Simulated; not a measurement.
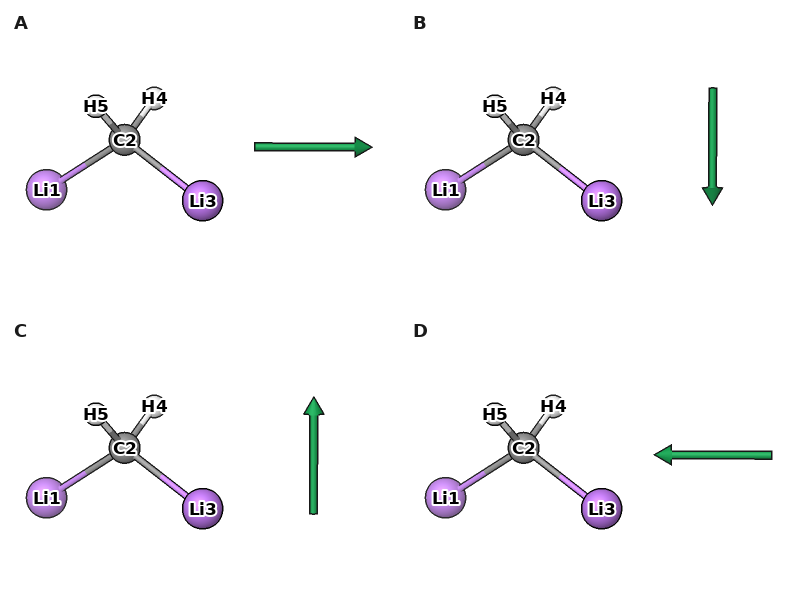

The same molecule four times, each with an arrow. The computed structure is the end point of a PBE0-D4/def2-TZVP optimisation. No frequency run is at hand to confirm it as a minimum. Method: RKS PBE0-D4/def2-TZVP.

> Which arrow points along the dipole moment, from the negative to the positive end?

B. The dipole moment is 5.01 D; it points from the side of H4, H5 to the side of Li1, Li3 (the outermost atoms at the two ends).

Run time: the PBE0-D4/def2-TZVP run behind this (5 atoms in its input) needed 1.8 s of wall time on 2 threads of AMD EPYC 9B45. The host was shared with other jobs. The program was a development build.
